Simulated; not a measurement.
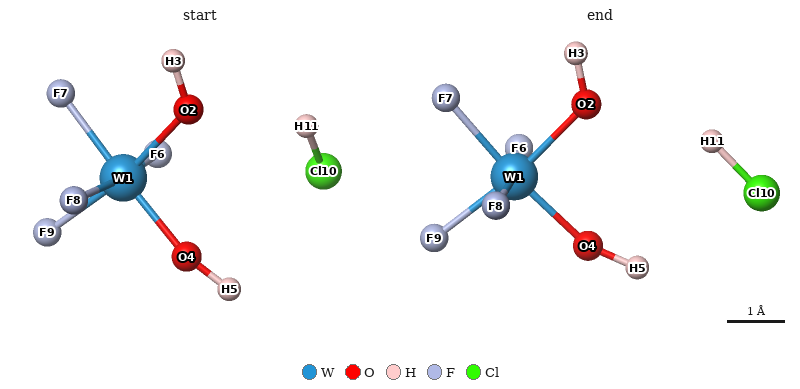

The structure of WH$_{3}$O$_{2}$ClF$_{4}$ before (left) and after (right) a relaxation, at one scale.

A ball-and-stick model, seen at a tilt.

The run was meant to prepare an end point of a later path (reaction) calculation, from a guessed geometry; whether the relaxed structure still is that end point isn't judged here.

Method: RHF/def2-SVP. (no spin polarisation; force threshold 0.03 eV/Å; at most 50 steps)

**What changed between the two?**

The atom that moves furthest after the best rigid fit is Cl10 (1.36 Å). By element the largest moves are Cl 1.36 Å, F 0.71 Å, H 0.61 Å, O 0.49 Å, W 0.17 Å. Some distances before and after: Cl10–H11 1.320 → 1.278 Å, W1–O2 1.904 → 1.872 Å, W1–F6 1.837 → 1.845 Å. Among the angles between lasting bonds that change: W1–O4–H5 164.8° → 159.8°, O2–W1–O4 93.8° → 90.2°, O4–W1–F7 177.4° → 174.1°. The energy falls by 0.360 eV in 15 geometry steps. The largest force component goes from 1.4 to 0.02 eV/Å.

Limits of the set-up: the start holds two separate molecules, 2.2 Å apart at their closest, whose relative position is a soft coordinate and is computed without a dispersion correction; Hartree-Fock leaves out electron correlation.

The run behind this (11 atoms in its input) took 35 s of wall time on 4 threads of Arm Neoverse V2, with a peak memory of 0.45 GiB. The command was `dft run input.yaml --threads 4 --pin off --max-ram 5120MiB --backend cpu --events-out ev --progress --plain --runs-dir out`. The host was shared with other jobs. The program was a development build.
